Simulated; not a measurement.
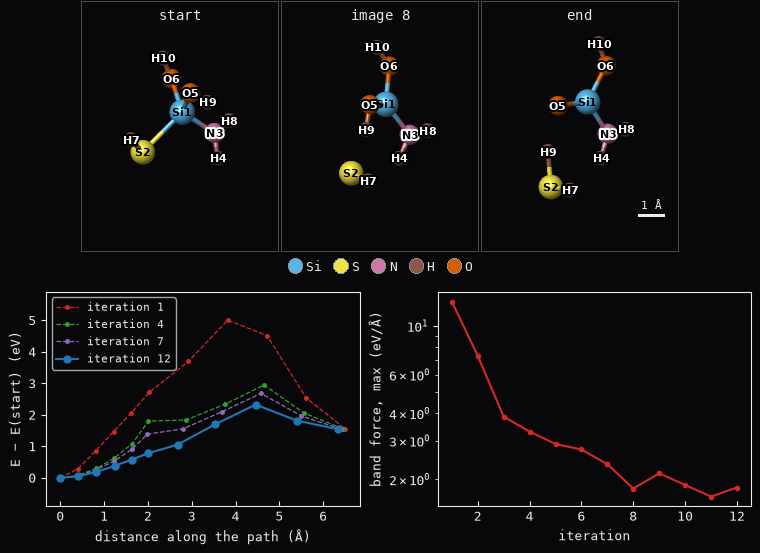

A search for the minimum-energy path of SiNH₅SO₂ by the nudged elastic band. Images are numbered from 0 (start) to 10 (end). The plot follows the band through its iterations. A ball-and-stick model, seen from a free direction.

Theory: RKS BLYP/6-31G. Settings: 9 movable images; climbing image from the first iteration; force threshold 0.05 eV/Å; iteration limit 12; optimiser FIRE; starting path through a guess of the saddle point.

Q: Did the band converge, and can the barrier be trusted?

A: The result isn't final. The band hadn't converged when the run stopped after 12 iterations. The largest component of the band force went from 13 to 1.8 eV/Å. The barrier read from it is provisional: over the last two iterations the highest image moved from 2.42 eV to 2.33 eV. The first iteration put the highest image at 5.01 eV. The highest point, image 8, lies 2.33 eV above the start and 0.78 eV above the end; the end is at +1.55 eV relative to the start.

Cost: the BLYP/6-31G path search behind this (10 atoms in its input) lasted 6.6 min of wall time on one thread of AMD EPYC 7R43 (Zen 3), with a peak memory of 0.12 GiB. The host was shared with other jobs. The program was a development build.
